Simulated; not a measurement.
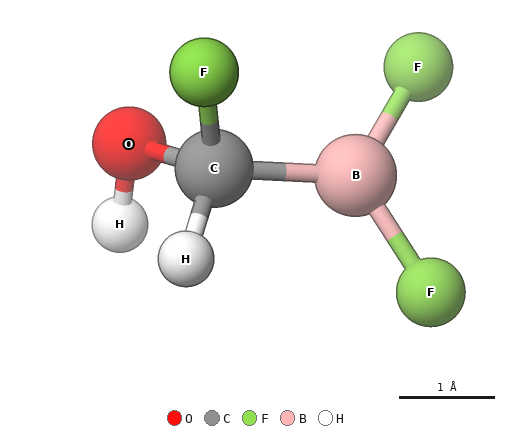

Starting structure of CH₂BF₃O (coarse preliminary run). The picture is a ball-and-stick view, seen face on.

The start comes from a force field.

The calculation used RKS PBE-D4/def2-SVP.

Input file:
```yaml
crystal:
  periodic: [false, false, false]
  atoms:
    - {symbol: O, position_ang: [0.145000, -1.232000, 0.950200]}
    - {symbol: C, position_ang: [0.565200, -0.144800, 0.132500]}
    - {symbol: F, position_ang: [1.395700, 0.647400, 0.860800]}
    - {symbol: B, position_ang: [-0.573900, 0.764300, -0.370600]}
    - {symbol: F, position_ang: [-0.895800, 0.904700, -1.798800]}
    - {symbol: F, position_ang: [-1.506900, 1.424900, 0.591000]}
    - {symbol: H, position_ang: [-0.201000, -1.896400, 0.329800]}
    - {symbol: H, position_ang: [1.163900, -0.525100, -0.750600]}
basis:
  gaussian: {orbitals: def2-SVP}
hamiltonian: {xc: pbe, dispersion: d4}
relax: {f_tol: 0.03, max_steps: 200}
```

> Where does the relaxation end?

H7 moves most after the best rigid fit: 0.72 Å. By element the largest moves are H 0.72 Å, O 0.51 Å, F 0.34 Å, B 0.14 Å, C 0.13 Å. Among the contacts that change: B4–F6 1.494 → 1.322 Å, B4–F5 1.471 → 1.329 Å, C2–B4 1.542 → 1.600 Å, C2–F3 1.359 → 1.403 Å. Among the angles between lasting bonds that change: O1–C2–B4 114.8° → 106.0°, C2–O1–H7 105.1° → 109.1°, B4–C2–H8 109.5° → 112.5°. Among other motions, groups turn about O1–C2 by about 90°. After 11 accepted moves (14 points after the start) the energy has fallen by 26.8 kcal/mol. The largest force component goes from 5.1 to 0.014 eV/Å. The line search rejected the trial steps at points 6, 10, 12 of the run, counted from 0. The run took of the order of 50 core-seconds on a shared host.

History of the run:

| step | E − E(0), kcal/mol | largest force component, eV/Å | note |
| --- | --- | --- | --- |
| 0 | 0.00 | 5.1240 |  |
| 1 | -14.05 | 3.4590 |  |
| 2 | -20.01 | 1.1160 |  |
| 3 | -20.66 | 0.8527 |  |
| 4 | -22.61 | 0.3604 |  |
| 5 | -24.00 | 0.7105 |  |
| 6 | -19.39 | 3.0300 | rejected |
| 7 | -25.03 | 0.3579 |  |
| 8 | -25.89 | 0.3078 |  |
| 9 | -26.60 | 0.4399 |  |
| 10 | -26.55 | 0.4307 | rejected |
| 11 | -26.77 | 0.1248 |  |
| 12 | -26.76 | 0.1207 | rejected |
| 13 | -26.78 | 0.0641 |  |
| 14 | -26.78 | 0.0141 |  |

The structure at the end:

```xyz
8

O    -0.2165   -1.2673    0.5889
C     0.4589   -0.1779    0.0572
F     1.2756    0.4373    1.0182
B    -0.6699    0.8550   -0.4103
F    -1.0202    0.9356   -1.6894
F    -1.2875    1.6404    0.4560
H     0.4102   -2.0079    0.7019
H     1.1416   -0.4722   -0.7781
```

After the run, drawn alike:

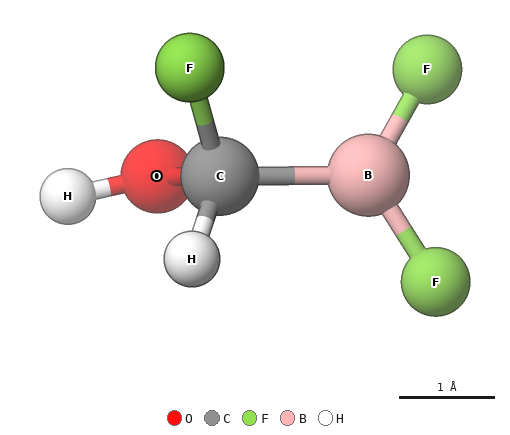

Hardware: 4 threads of Arm Neoverse V1. The machine was shared with other jobs. The program was a development build.
